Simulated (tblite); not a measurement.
**Geometry relaxation of CH7Ge2O**

- system: CH7Ge2O, multiplicity 2, SMILES [GeH3][CH][O][GeH3]
- method: GFN2-xTB geometry optimisation, gas phase (tblite 0.8.0)

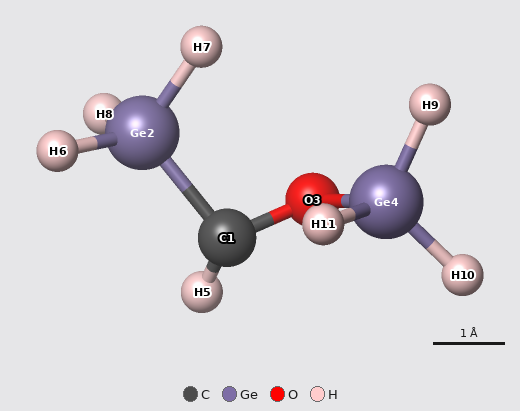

The starting structure (ball-and-stick view, seen at a tilt; atoms are numbered from 1 in the order of the input). Sticks mark near contacts. Bond lengths as drawn: C–Ge 1.93 Å, C–H 1.10 Å, C–O 1.40 Å, Ge–H 1.53 to 1.56 Å and Ge–O 1.80 Å.

## The input
```
{"job": {"kind": "relax", "xc": "GFN2-xTB", "basis": "xTB"}, "charge": 0, "multiplicity": 2}
C      0.351561    -0.933646    -0.075848
Ge     1.815912     0.280794     0.232746
O     -0.588750    -0.602319     0.906540
Ge    -1.949148     0.173556     0.015166
H      0.698210    -1.968869     0.023201
H      2.684348     0.435224    -1.020572
H      1.164730     1.623723     0.685791
H      2.740989    -0.231140     1.360542
H     -2.316292     1.555518     0.614517
H     -3.141468    -0.779752     0.081345
H     -1.466157     0.452883    -1.428173
```

The first line tells a small driver script what to run in tblite; the rest is the geometry in Å.

Run on 1 CPU thread, shared host.

Launch command:
```bash
OMP_NUM_THREADS=1 python <driver script> task.json out
```

## Log
```
step      E/eV     max force
  0    -368.05287    1.600
  1    -368.15808    1.365
  2    -368.41210    0.815
  3    -368.44356    0.535
  4    -368.49000    0.578
  5    -368.50981    0.583
  6    -368.56068    0.409
  7    -368.58118    0.343
  8    -368.59504    0.319
  9    -368.61279    0.369
 10    -368.63460    0.469
 11    -368.65516    0.424
 12    -368.66839    0.289
 13    -368.67518    0.403
 14    -368.68139    0.274
 15    -368.69200    0.310
 16    -368.70082    0.289
 17    -368.70815    0.301
 18    -368.71438    0.266
 19    -368.72109    0.192
 20    -368.72698    0.191
 21    -368.73162    0.167
 22    -368.73583    0.180
 23    -368.74135    0.264
 24    -368.74942    0.223
 25    -368.75806    0.296
 26    -368.76705    0.278
 27    -368.77455    0.274
 28    -368.78366    0.277
 29    -368.79235    0.284
 30    -368.80275    0.232
 31    -368.80646    0.196
 32    -368.81102    0.181
 33    -368.81495    0.236
 34    -368.82056    0.256
 35    -368.82396    0.188
 36    -368.82594    0.130
 37    -368.82769    0.117
 38    -368.83103    0.159
 39    -368.83357    0.147
 40    -368.83562    0.118
 41    -368.83659    0.088
 42    -368.83736    0.076
 43    -368.83834    0.084
 44    -368.83940    0.069
 45    -368.84026    0.087
 46    -368.84092    0.069
 47    -368.84156    0.079
 48    -368.84220    0.067
 49    -368.84299    0.085
 50    -368.84413    0.121
 51    -368.84592    0.144
 52    -368.84841    0.172
 53    -368.85081    0.134
 54    -368.85220    0.079
 55    -368.85279    0.082
 56    -368.85333    0.077
 57    -368.85424    0.109
 58    -368.85544    0.120
 59    -368.85655    0.088
 60    -368.85720    0.067
 61    -368.85757    0.058
 62    -368.85792    0.071
 63    -368.85849    0.089
 64    -368.85930    0.091
 65    -368.86025    0.101
 66    -368.86102    0.083
 67    -368.86152    0.055
 68    -368.86187    0.053
 69    -368.86225    0.068
 70    -368.86284    0.094
 71    -368.86368    0.108
 72    -368.86455    0.090
 73    -368.86511    0.050
 74    -368.86539    0.047
 75    -368.86561    0.046
 76    -368.86597    0.057
 77    -368.86662    0.095
 78    -368.86779    0.119
 79    -368.86951    0.122
 80    -368.87118    0.101
 81    -368.87199    0.151
 82    -368.87321    0.078
 83    -368.87376    0.065
 84    -368.87455    0.062
 85    -368.87510    0.081
 86    -368.87561    0.057
 87    -368.87600    0.068
 88    -368.87642    0.054
 89    -368.87708    0.062
 90    -368.87747    0.052
 91    -368.87776    0.043
 92    -368.87789    0.036
 93    -368.87801    0.028
 94    -368.87813    0.031
 95    -368.87825    0.029
 96    -368.87833    0.017
 97    -368.87838    0.015
 98    -368.87841    0.014
 99    -368.87844    0.014
100    -368.87849    0.018
101    -368.87854    0.024
102    -368.87860    0.022
103    -368.87865    0.016
104    -368.87869    0.016
105    -368.87873    0.018
106    -368.87878    0.025
107    -368.87887    0.031
108    -368.87902    0.041
109    -368.87922    0.045
110    -368.87942    0.046
111    -368.87960    0.045
112    -368.87982    0.051
113    -368.88015    0.065
114    -368.88061    0.070
115    -368.88104    0.047
116    -368.88133    0.049
117    -368.88151    0.046
118    -368.88165    0.042
119    -368.88176    0.043
120    -368.88186    0.034
121    -368.88193    0.018
122    -368.88196    0.014
123    -368.88200    0.013
124    -368.88201    0.011
125    -368.88202    0.007
```

## Trajectory as extended XYZ (Å, eV, eV/Å), 10 of the 26 frames kept, from step=0 to step=125
```
11
Properties=species:S:1:pos:R:3:forces:R:3 step=0 energy=-368.05287
C     0.3516   -0.9336   -0.0758    0.6930  -0.1190   1.4370
Ge    1.8159    0.2808    0.2327    0.5820   0.8190  -0.2250
O    -0.5887   -0.6023    0.9065   -0.6050  -0.3180  -1.0840
Ge   -1.9491    0.1736    0.0152   -0.4400   0.6560  -0.1920
H     0.6982   -1.9689    0.0232   -0.5720  -0.1140  -0.2250
H     2.6843    0.4352   -1.0206   -0.1120   0.1050   0.3540
H     1.1647    1.6237    0.6858    0.4610  -0.5870  -0.2770
H     2.7410   -0.2311    1.3605   -0.3160   0.2080  -0.3270
H    -2.3163    1.5555    0.6145    0.1590  -0.5390   0.0320
H    -3.1415   -0.7798    0.0813    0.3260   0.1420  -0.0130
H    -1.4662    0.4529   -1.4282   -0.1750  -0.2520   0.5190
11
Properties=species:S:1:pos:R:3:forces:R:3 step=15 energy=-368.69200
C     0.4858   -1.0057    0.2720   -0.0370  -0.0660  -0.0060
Ge    1.8929    0.2836    0.3316    0.0200   0.2400  -0.1950
O    -0.8002   -0.8025    0.6203    0.0070  -0.0670  -0.0800
Ge   -2.0575    0.2052   -0.0812   -0.1080   0.2460   0.0980
H     0.6783   -2.0333   -0.0113    0.1490  -0.0690   0.0680
H     2.6434    0.4183   -0.9655   -0.0640  -0.1260  -0.0350
H     1.3391    1.6432    0.6068   -0.0670   0.0140   0.0860
H     2.9557   -0.0058    1.3347    0.0500  -0.0640   0.1570
H    -2.2304    1.4627    0.7338    0.0940  -0.0750  -0.0220
H    -3.2543   -0.6744    0.0442   -0.0300  -0.0550   0.0010
H    -1.6588    0.5146   -1.4901   -0.0150   0.0230  -0.0710
11
Properties=species:S:1:pos:R:3:forces:R:3 step=30 energy=-368.80275
C     0.4943   -1.0504    0.3490    0.1170  -0.0580  -0.0710
Ge    1.8098    0.3329    0.3106    0.0100   0.0640   0.1410
O    -0.8387   -1.0179    0.1882   -0.0070   0.0480   0.0920
Ge   -2.0197    0.2351   -0.1146    0.0370   0.0430  -0.0820
H     0.8731   -2.0689    0.3117   -0.0300  -0.0130   0.0890
H     2.5565    0.3677   -0.9934    0.0200   0.0850  -0.0530
H     1.2871    1.7174    0.5932   -0.0460  -0.1510  -0.0720
H     2.8419    0.0088    1.3521   -0.0370   0.0120  -0.0520
H    -1.9541    1.3946    0.8342    0.1280   0.0040   0.0620
H    -3.2187   -0.6006    0.0953   -0.2090  -0.1020  -0.0030
H    -1.8376    0.6873   -1.5311    0.0160   0.0680  -0.0520
11
Properties=species:S:1:pos:R:3:forces:R:3 step=40 energy=-368.83562
C     0.5003   -1.0759    0.3148   -0.0080  -0.0860   0.0260
Ge    1.7960    0.3261    0.2922   -0.0970   0.0390  -0.0090
O    -0.8341   -1.0538    0.1304    0.1140   0.0320  -0.0020
Ge   -1.9944    0.2306   -0.1339    0.0210   0.0730   0.0220
H     0.8565   -2.0890    0.4778   -0.0010   0.0010  -0.0030
H     2.5531    0.4601   -1.0056   -0.0090  -0.0230   0.0130
H     1.1846    1.6752    0.5472   -0.0080  -0.0600   0.0220
H     2.8063    0.0103    1.3516   -0.0010   0.0480  -0.0520
H    -1.7875    1.3322    0.8671   -0.0040  -0.0180   0.0110
H    -3.2277   -0.5703    0.0871   -0.0450   0.0050  -0.0150
H    -1.8592    0.7604   -1.5335    0.0380  -0.0120  -0.0120
11
Properties=species:S:1:pos:R:3:forces:R:3 step=55 energy=-368.85279
C     0.5092   -1.1372    0.3462   -0.0500   0.0250   0.0180
Ge    1.7425    0.3135    0.2758    0.0000   0.0150   0.0020
O    -0.8241   -1.0869    0.1587   -0.0060  -0.0040   0.0120
Ge   -1.9242    0.2527   -0.1317    0.0040   0.0010   0.0310
H     0.8510   -2.1504    0.5198    0.0220  -0.0250   0.0000
H     2.4445    0.4817   -1.0469   -0.0180   0.0170  -0.0210
H     1.0139    1.5975    0.5500    0.0510   0.0000  -0.0130
H     2.8228    0.1092    1.2897   -0.0210   0.0030   0.0000
H    -1.7560    1.3175    0.9131    0.0400   0.0120   0.0110
H    -3.2005   -0.4932    0.0314   -0.0350  -0.0300  -0.0680
H    -1.6851    0.8017   -1.5109    0.0150  -0.0140   0.0310
11
Properties=species:S:1:pos:R:3:forces:R:3 step=70 energy=-368.86284
C     0.4912   -1.1477    0.4021    0.0180  -0.0240   0.0010
Ge    1.6967    0.3250    0.2546    0.0340  -0.0790  -0.0330
O    -0.8429   -1.1303    0.2168   -0.0600   0.0670  -0.0250
Ge   -1.8913    0.2463   -0.1134    0.0000   0.0070  -0.0160
H     0.8576   -2.1592    0.5444    0.0410   0.0410   0.0300
H     2.3388    0.4836   -1.1038   -0.0220   0.0120   0.0280
H     0.9896    1.6147    0.5448   -0.0020   0.0100  -0.0020
H     2.8135    0.1374    1.2297    0.0100  -0.0010  -0.0110
H    -1.7357    1.2721    0.9724   -0.0280  -0.0180   0.0060
H    -3.2024   -0.4572   -0.1002   -0.0060  -0.0170   0.0010
H    -1.5214    0.8213   -1.4521    0.0150   0.0020   0.0210
11
Properties=species:S:1:pos:R:3:forces:R:3 step=85 energy=-368.87510
C     0.4815   -1.1385    0.4573   -0.0010   0.0740   0.0320
Ge    1.6966    0.3104    0.2040   -0.0090   0.0400   0.0210
O    -0.8494   -1.1325    0.2465    0.0040   0.0180  -0.0020
Ge   -1.8882    0.2451   -0.1101   -0.0020   0.0120  -0.0390
H     0.8465   -2.1171    0.7415    0.0020  -0.0530  -0.0030
H     2.2223    0.4875   -1.1988   -0.0160  -0.0150  -0.0130
H     1.0450    1.6215    0.5545   -0.0010  -0.0380   0.0030
H     2.8824    0.0971    1.0855    0.0040  -0.0160  -0.0110
H    -1.9116    1.1728    1.0714    0.0160  -0.0060  -0.0050
H    -3.1760   -0.4730   -0.3212    0.0190  -0.0220  -0.0020
H    -1.3552    0.9326   -1.3353   -0.0170   0.0050   0.0200
11
Properties=species:S:1:pos:R:3:forces:R:3 step=95 energy=-368.87825
C     0.4796   -1.1172    0.5125   -0.0070   0.0240  -0.0080
Ge    1.7059    0.3074    0.1931   -0.0010  -0.0070   0.0070
O    -0.8443   -1.1144    0.2622    0.0100  -0.0080   0.0020
Ge   -1.8922    0.2472   -0.1172   -0.0110   0.0080  -0.0010
H     0.8355   -2.0967    0.8078    0.0020  -0.0290   0.0060
H     2.1586    0.4697   -1.2370   -0.0150   0.0040  -0.0080
H     1.0854    1.6222    0.5729    0.0070   0.0080   0.0100
H     2.9272    0.0638    1.0135    0.0060   0.0030   0.0030
H    -2.0011    1.1322    1.0914    0.0050   0.0010   0.0010
H    -3.1401   -0.5064   -0.4202    0.0020  -0.0010   0.0000
H    -1.3205    0.9983   -1.2838    0.0010  -0.0040  -0.0140
11
Properties=species:S:1:pos:R:3:forces:R:3 step=110 energy=-368.87942
C     0.4785   -1.1187    0.5236   -0.0130  -0.0020   0.0040
Ge    1.7014    0.3076    0.2014    0.0160   0.0140  -0.0020
O    -0.8424   -1.1152    0.2606   -0.0290   0.0040  -0.0040
Ge   -1.8861    0.2467   -0.1315    0.0130  -0.0150  -0.0080
H     0.8214   -2.0984    0.8348    0.0460   0.0060   0.0020
H     2.0949    0.5046   -1.2427    0.0000  -0.0100   0.0070
H     1.1107    1.6236    0.6264   -0.0160  -0.0060   0.0150
H     2.9468    0.0492    0.9791    0.0080  -0.0130  -0.0110
H    -1.9866    1.1375    1.0724   -0.0020   0.0200   0.0010
H    -3.1323   -0.5140   -0.4209   -0.0130   0.0100  -0.0100
H    -1.3124    0.9830   -1.3081   -0.0100  -0.0070   0.0060
11
Properties=species:S:1:pos:R:3:forces:R:3 step=125 energy=-368.88202
C     0.4769   -1.1167    0.5436   -0.0030   0.0020   0.0010
Ge    1.6901    0.3187    0.2272    0.0000   0.0010  -0.0010
O    -0.8476   -1.1189    0.2939    0.0030  -0.0060   0.0010
Ge   -1.8759    0.2342   -0.1640    0.0010  -0.0010  -0.0010
H     0.8319   -2.0892    0.8637    0.0010   0.0020  -0.0010
H     1.9585    0.6097   -1.2286   -0.0020   0.0030  -0.0020
H     1.1629    1.6092    0.7941    0.0020  -0.0040  -0.0020
H     2.9905   -0.0190    0.8714    0.0020  -0.0010   0.0050
H    -1.9551    1.2000    0.9833   -0.0010   0.0020   0.0010
H    -3.1394   -0.5151   -0.4062    0.0010   0.0030  -0.0010
H    -1.2990    0.8931   -1.3832   -0.0020   0.0000   0.0000
```

## Summary

- outcome: converged
- total energy: −368.8820 eV
- wall time: 1.5 s
- peak memory: 0.18 GiB

Hardware used: one thread of Arm Neoverse V2. The machine was shared with other jobs.
